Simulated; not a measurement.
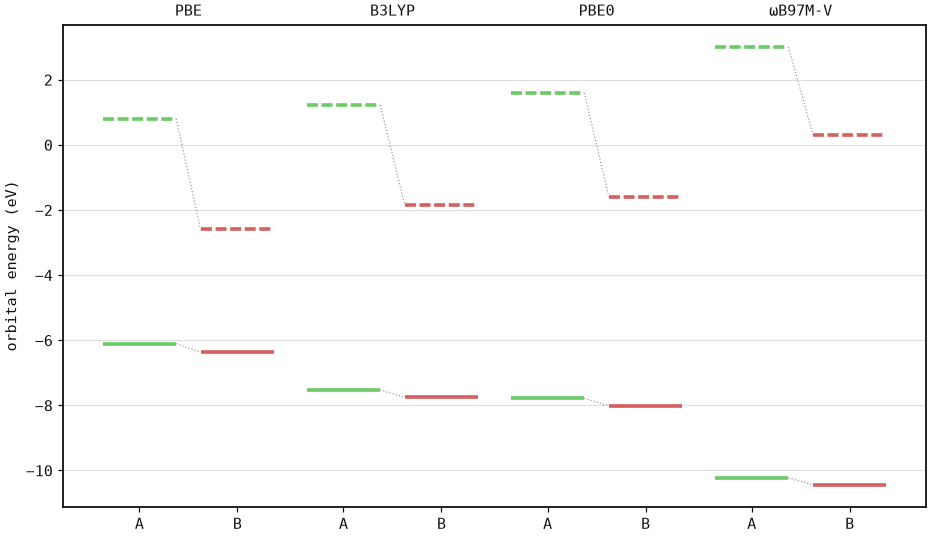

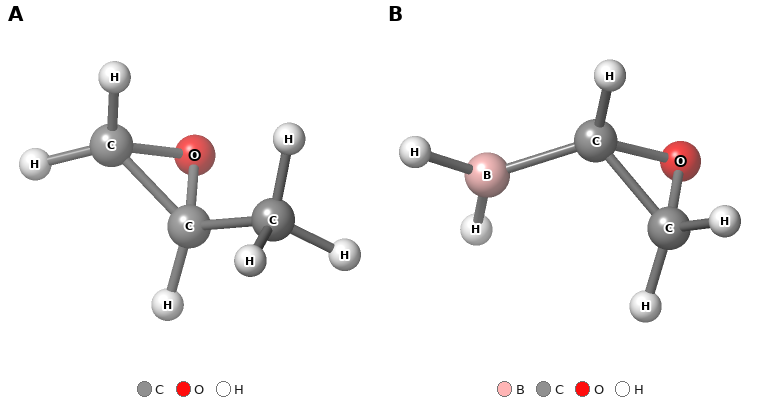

One change: A, C₃H₆O (SMILES C[C@H]1CO1), becomes B, C₂H₅BO (SMILES B[C@H]1CO1). CH₃ on C is replaced by BH₂. HOMO (solid) and LUMO (dashed) computed in def2-TZVPP at PBE0-D4/def2-TZVP geometries, both minima by their frequencies, gas phase. Empty levels above zero depend strongly on the basis.

What does the change do to HOMO and LUMO?

PBE: the HOMO falls by 0.26 eV, the LUMO falls by 3.40 eV, and the separation goes from 6.91 to 3.77 eV. B3LYP: the HOMO falls by 0.23 eV, the LUMO falls by 3.07 eV, and the separation goes from 8.76 to 5.91 eV. PBE0: the HOMO falls by 0.23 eV, the LUMO falls by 3.20 eV, and the separation goes from 9.38 to 6.41 eV. ωB97M-V: the HOMO falls by 0.21 eV, the LUMO falls by 2.69 eV, and the separation goes from 13.23 to 10.76 eV.

Do the functionals agree on the effect?

They agree on the direction for both levels; the HOMO shift lies between −0.26 and −0.21 eV and the LUMO shift between −3.40 and −2.69 eV, while the separations themselves differ by up to 7.0 eV between functionals.
